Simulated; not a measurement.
**C2H4AlCl (SMILES C=[CH][AlH][Cl]) at 3 levels**

Aim: a comparison of 3 runs (B3LYP/6-31G*, B2PLYP/def2-SVP, PBE/def2-SVP) of C2H4AlCl. 

Program for the calculation: unnamed code.

55 further runs of the same task are left out: 55 set aside as unsound or not needed. Runs told in other sessions of the task aren't counted.

**1. The molecule**

C2H4AlCl: 8 atoms, total charge 0, spin state singlet. SMILES: `C=[CH][AlH][Cl]`. The C2–H7 distance was set to 2.399 Å, away from the relaxed value. At this shape a bond of the SMILES string is far longer than usual.

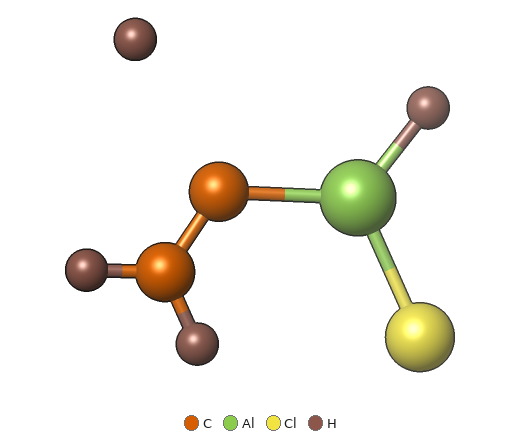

Viewed from a chosen angle; carbon orange, aluminium green, chlorine yellow, hydrogen brown.

**2. A single-point energy at B3LYP/6-31G(d) (Cartesian functions) (run 1)**

The input, in.yaml:

```yaml
basis:
  gaussian: {orbitals: "6-31G*"}
crystal:
  periodic: [false, false, false]
  atoms:
    - {symbol: C, position_ang: [-1.285929, 0.755287, -1.055191]}
    - {symbol: C, position_ang: [-0.469829, -0.069613, -0.394291]}
    - {symbol: Al, position_ang: [-0.645829, -1.985813, -0.531891]}
    - {symbol: Cl, position_ang: [-2.189629, -2.704613, -1.767491]}
    - {symbol: H, position_ang: [-2.081629, 0.381787, -1.695591]}
    - {symbol: H, position_ang: [-1.202229, 1.838487, -0.991191]}
    - {symbol: H, position_ang: [1.226800, 0.936000, 0.970800]}
    - {symbol: H, position_ang: [0.262371, -3.048313, 0.197009]}
hamiltonian: {xc: {name: B3LYP}}
accuracy: high
output: {orbitals: {seedname: orbitals}}
```

Command:

```sh
$ dft run in.yaml --threads 1 --pin off --max-ram 3480MiB --events-out events.jsonl --progress --plain --runs-dir runs
```

The log of the run:

```text
Warning: RAYON_NUM_THREADS=1 ignored (pool sized by the plan → 1); use --threads N
Functional definition: B3LYP
  name "B3LYP"
  parameter a0 = 0.2
  parameter ax = 0.72
  parameter ac = 0.81
  exchange = (1 - a0 - ax)*slater_x + ax*b88_x + a0*exact_x
  correlation = (1 - ac)*vwn_rpa_c + ac*lyp_c
1659 factors; integrals over basis functions are off by at most 7.2e-9 eV
mean field evaluation 1: about -21246.1574 eV, gradient 5.2e1 eV
mean field evaluation 2: about -21222.5345 eV, gradient 9.1e1 eV
mean field evaluation 4: about -21255.0660 eV, gradient 8.2e0 eV
mean field evaluation 8: about -21255.4307 eV, gradient 7.9e-1 eV
mean field evaluation 16: about -21255.4329 eV, gradient 1.8e-4 eV
mean field -21255.43293348 eV, -781.1227528555 hartree, gradient 7.3e-8 eV, S^2 0.000000; 0 other end points of the search recorded, 0 dependent functions left out
reference -21255.43297514 eV, -781.1227543863 hartree; 23, 23 occupied and 53, 53 virtual orbitals, 1659 factors
Total energy: -21255.43297514 eV, -781.1227543863 hartree
```

Wall time 12 s (1 thread of Arm Neoverse N1, shared host); peak memory 0.24 GiB.

**3. A single-point energy at B2PLYP/def2-SVP (run 2)**

The input, input.yaml:

```yaml
crystal:
  periodic: [false, false, false]
  atoms:
    - symbol: C
      position_ang: [-1.285929, 0.755287, -1.055191]
    - symbol: C
      position_ang: [-0.469829, -0.069613, -0.394291]
    - symbol: Al
      position_ang: [-0.645829, -1.985813, -0.531891]
    - symbol: Cl
      position_ang: [-2.189629, -2.704613, -1.767491]
    - symbol: H
      position_ang: [-2.081629, 0.381787, -1.695591]
    - symbol: H
      position_ang: [-1.202229, 1.838487, -0.991191]
    - symbol: H
      position_ang: [1.226800, 0.936000, 0.970800]
    - symbol: H
      position_ang: [0.262371, -3.048313, 0.197009]
basis:
  gaussian:
    orbitals: def2-SVP
hamiltonian:
  xc: {name: B2PLYP}
correlation:
  frozen_orbitals: {Al: 5, C: 1, Cl: 5, H: 0}
accuracy: high
output: {orbitals: {seedname: orbitals}}
```

Command:

```sh
$ dft run input.yaml --threads 1 --pin off --max-ram 3480MiB --events-out events.jsonl --progress --plain --runs-dir runs
```

The log of the run:

```text
Warning: RAYON_NUM_THREADS=1 ignored (pool sized by the plan → 1); use --threads N
Functional definition: B2PLYP
  name "B2PLYP"
  parameter a = 0.53
  parameter c = 0.27
  exchange = (1 - a)*b88_x + a*exact_x
  correlation = (1 - c)*lyp_c + c*(mp2_os + mp2_ss)
1827 factors; integrals over basis functions are off by at most 7.4e-9 eV
mean field evaluation 1: about -21228.4997 eV, gradient 3.7e1 eV
mean field evaluation 2: about -21228.5507 eV, gradient 3.7e1 eV
mean field evaluation 4: about -21233.1809 eV, gradient 6.9e0 eV
mean field evaluation 8: about -21233.3503 eV, gradient 7.0e-1 eV
mean field evaluation 16: about -21233.3522 eV, gradient 1.2e-4 eV
mean field -21233.35222741 eV, -780.3113018742 hartree, gradient 2.1e-8 eV, S^2 0.000000; 0 other end points of the search recorded, 0 dependent functions left out; unrestricted orbitals would lower it
12 core orbitals not correlated: weight in the atoms' cores, before any rotation towards them, 1.000 or more for the frozen orbitals, at most 0.000 for the correlated occupied ones
reference -21233.35225487 eV, -780.3113028833 hartree; 11, 11 occupied and 61, 61 virtual orbitals, 1827 factors
second order -16.75216020 eV of doubles, -0.00000000 eV of singles
Total energy: -21237.87533812 eV, -780.4775231270 hartree
```

Wall time 15 s (1 thread of Arm Neoverse N1, shared host); peak memory 0.27 GiB.

**4. The energy at PBE/def2-SVP (run 3)**

The input, molecule.yaml:

```yaml
basis:
  gaussian: {orbitals: def2-SVP}
crystal:
  periodic: [false, false, false]
  atoms:
    - {symbol: C, position_ang: [-1.285929, 0.755287, -1.055191]}
    - {symbol: C, position_ang: [-0.469829, -0.069613, -0.394291]}
    - {symbol: Al, position_ang: [-0.645829, -1.985813, -0.531891]}
    - {symbol: Cl, position_ang: [-2.189629, -2.704613, -1.767491]}
    - {symbol: H, position_ang: [-2.081629, 0.381787, -1.695591]}
    - {symbol: H, position_ang: [-1.202229, 1.838487, -0.991191]}
    - {symbol: H, position_ang: [1.226800, 0.936000, 0.970800]}
    - {symbol: H, position_ang: [0.262371, -3.048313, 0.197009]}
hamiltonian: {xc: pbe}
accuracy: high
output: {orbitals: {seedname: orbitals}}
```

Command:

```sh
$ dft run molecule.yaml --threads 1 --pin off --max-ram 3480MiB --events-out events.jsonl --progress --plain --runs-dir runs
```

The log of the run:

```text
Warning: RAYON_NUM_THREADS=1 ignored (pool sized by the plan → 1); use --threads N
Functional definition: PBE
  name "PBE"
  parameter kappa = 0.804
  parameter beta = 0.06672455060314922
  exchange = pbe_x(kappa = kappa, mu = beta*pi^2/3)
  correlation = pbe_c(beta = beta)
1827 factors; integrals over basis functions are off by at most 7.4e-9 eV
mean field evaluation 1: about -21221.6390 eV, gradient 6.1e1 eV
mean field evaluation 2: about -21155.4262 eV, gradient 1.3e2 eV
mean field evaluation 4: about -21228.0650 eV, gradient 3.6e1 eV
mean field evaluation 8: about -21235.8658 eV, gradient 4.7e0 eV
mean field evaluation 16: about -21235.9776 eV, gradient 2.7e-3 eV
mean field -21235.97755002 eV, -780.4077807007 hartree, gradient 8.3e-8 eV, S^2 0.000000; 0 other end points of the search recorded, 0 dependent functions left out
reference -21235.97755364 eV, -780.4077808337 hartree; 23, 23 occupied and 61, 61 virtual orbitals, 1827 factors
Total energy: -21235.97755364 eV, -780.4077808337 hartree
```

Wall time 9 s (1 thread of Arm Neoverse N1, shared host); peak memory 0.21 GiB.

**5. The series**

```tsv
run	level	Cartesian functions	frozen core orbitals	energy (Eh)	HOMO energy (eV)	LUMO energy (eV)	HOMO–LUMO gap (eV)	wall time
1	B3LYP/6-31G* (Cartesian functions)	yes	–	-781.122754	-6.77	-3.29	3.48	12 s
2	B2PLYP/def2-SVP	no	12	-780.477523	-7.66	-1.97	5.69	15 s
3	PBE/def2-SVP	no	–	-780.407781	-6.12	-3.97	2.15	9 s
```

**6. Summary of results**

| quantity | value |
| --- | --- |
| run 3: total energy | -780.40778 Eh |
| run 3: HOMO energy | -6.12 eV |
| run 3: LUMO energy | -3.97 eV |
| run 3: HOMO–LUMO gap | 2.15 eV |

What this shows: The HOMO–LUMO gap runs from 2.15 eV (PBE/def2-SVP) to 5.69 eV (B2PLYP/def2-SVP). A double hybrid's value is that of its SCF part. Totals of different functionals can't be ranked against each other. In run 2 the log says that unrestricted orbitals would lower the reference, so the values rest on an unstable closed-shell determinant (other closed-shell runs at this shape may share the fault). In all runs a closed-shell determinant meets a far-stretched bond; if it breaks into open shells, such a determinant describes it badly, and no broken-symmetry solution was shown. All runs together took 36 s, the longest 15 s.
